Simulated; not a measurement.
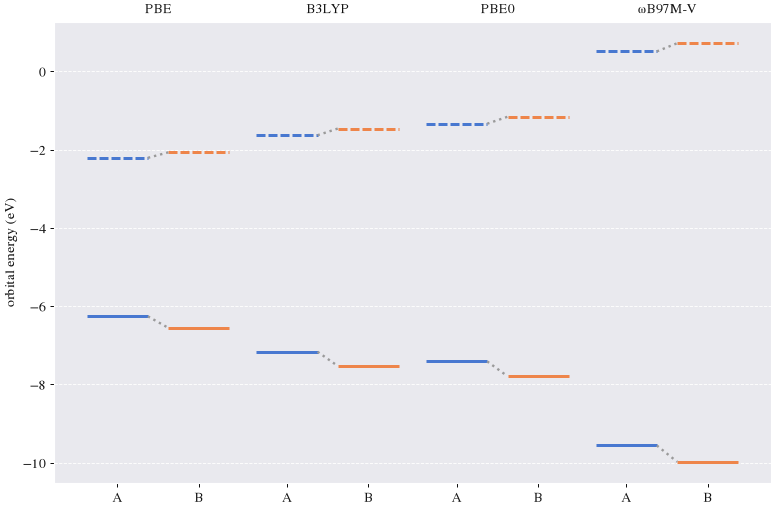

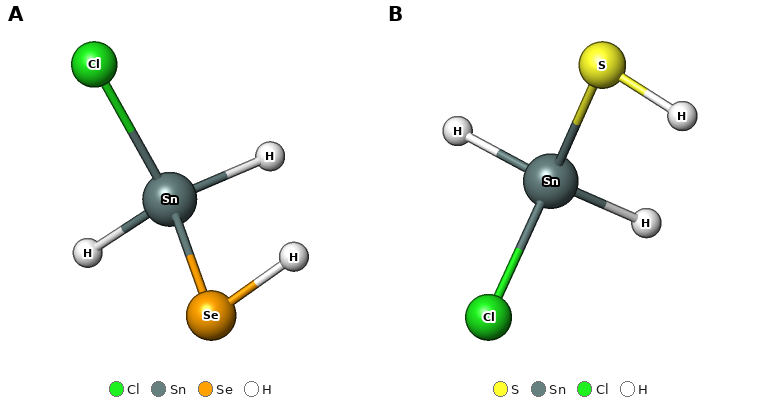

One change: A, SnH₃SeCl (SMILES [Cl][SnH2][SeH]), becomes B, SnH₃SCl (SMILES [SH][SnH2][Cl]). SeH on Sn is replaced by SH. HOMO (solid) and LUMO (dashed) computed in def2-TZVPP at PBE0-D4/def2-TZVP geometries, both minima by their frequencies, gas phase. Empty levels above zero depend strongly on the basis.

What does the change do to HOMO and LUMO?

Answer. PBE: the HOMO falls by 0.29 eV, the LUMO rises by 0.14 eV, and the separation goes from 4.05 to 4.48 eV. B3LYP: the HOMO falls by 0.37 eV, the LUMO rises by 0.17 eV, and the separation goes from 5.53 to 6.07 eV. PBE0: the HOMO falls by 0.38 eV, the LUMO rises by 0.18 eV, and the separation goes from 6.07 to 6.63 eV. ωB97M-V: the HOMO falls by 0.42 eV, the LUMO rises by 0.21 eV, and the separation goes from 10.07 to 10.70 eV.

Do the functionals agree on the effect?

Answer. They agree on the direction for both levels; the HOMO shift lies between −0.42 and −0.29 eV and the LUMO shift between 0.14 and 0.21 eV, while the separations themselves differ by up to 6.2 eV between functionals.

Note: core potentials past krypton; spin-orbit coupling is left out, and with Sn it can shift these values.
